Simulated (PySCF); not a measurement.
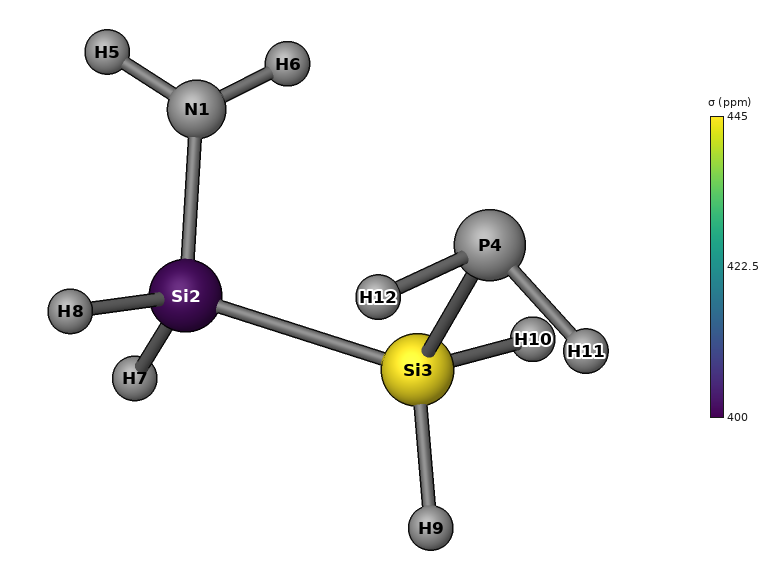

Atoms are coloured by their isotropic NMR shieldings (Si only, the others grey). Geometry: an image of a reaction path computed with GFN2-xTB, not a minimum. Method: GIAO PBE0/pcSseg-1 NMR shielding, non-relativistic, gas phase (PySCF 2.14.0).

List the isotropic NMR shieldings of the Si atoms.

| atom | σ (ppm) |
| --- | --- |
| Si2 | 401.4 |
| Si3 | 444.9 |

The PBE0/pcSseg-1 NMR shielding run behind this (12 atoms in its input) took 8.1 s (wall time) on one thread of Arm Neoverse V1, with a peak memory of 0.71 GiB. The host was shared with other jobs.
